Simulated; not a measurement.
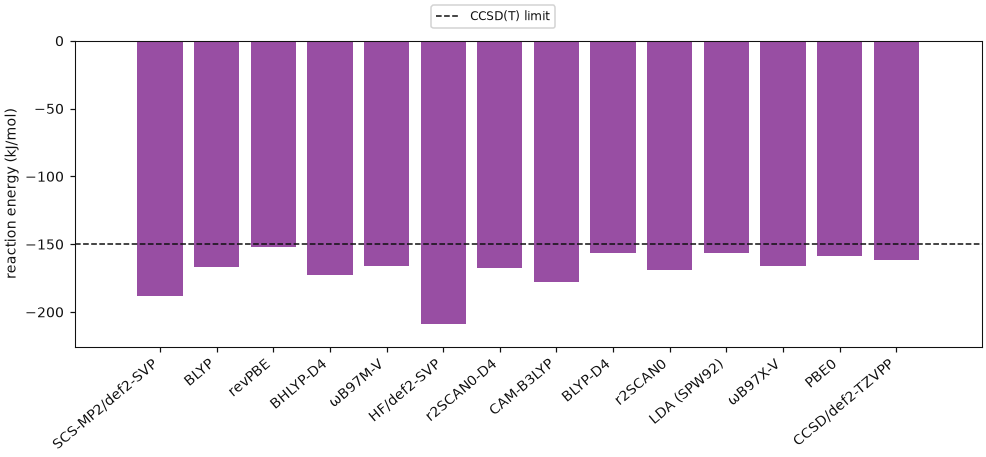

Electronic reaction energy of CH₇BGaN (C[B](N)[GaH2]) + HF (F) → CH₅BFN (CB(N)F) + GaH₃ ([GaH3]) (SMILES in brackets) at several levels (functionals in def2-TZVPP unless a basis is named), isolated molecules at PBE0-D4 triple-zeta geometries, minima by their frequencies, no zero-point or thermal terms. The line is frozen-core CCSD(T) at the basis limit (MP2 extrapolated from triple and quadruple zeta, plus CCSD(T) less MP2 in a smaller set). No dispersion term is added to BLYP, revPBE, CAM-B3LYP, r2SCAN0 and PBE0. The distance of SCS-MP2/def2-SVP, HF/def2-SVP and CCSD/def2-TZVPP to the limit includes basis error. The limit lies 6.7 kJ/mol from CCSD(T)/def2-TZVPP, so the line itself is uncertain by a part of that.

Q: What do zero-point energy and temperature add?

A: Zero-point change −2.8 kJ/mol; at 298.15 K and 1 bar the CCSD(T) limit plus thermal terms gives an enthalpy of reaction of −156.0 and a free energy of −153.3 kJ/mol (harmonic PBE0-D4 modes, ideal gas).

Q: Give the values.

A:
```
           level  kJ/mol  less CCSD(T) limit
SCS-MP2/def2-SVP  −187.9               −38.1
            BLYP  −166.6               −16.8
          revPBE  −151.8                −2.0
        BHLYP-D4  −172.5               −22.7
         ωB97M-V  −166.1               −16.3
     HF/def2-SVP  −208.8               −59.0
      r2SCAN0-D4  −167.6               −17.8
       CAM-B3LYP  −177.8               −27.9
         BLYP-D4  −156.7                −6.9
         r2SCAN0  −169.3               −19.5
     LDA (SPW92)  −156.4                −6.6
         ωB97X-V  −166.3               −16.5
            PBE0  −158.4                −8.6
 CCSD/def2-TZVPP  −161.5               −11.7
   CCSD(T) limit  −149.8                 0.0
```

Known limits of this run: no scalar relativity up to krypton; outer-core shells are correlated without core-valence functions, which makes the correlated values less sure.
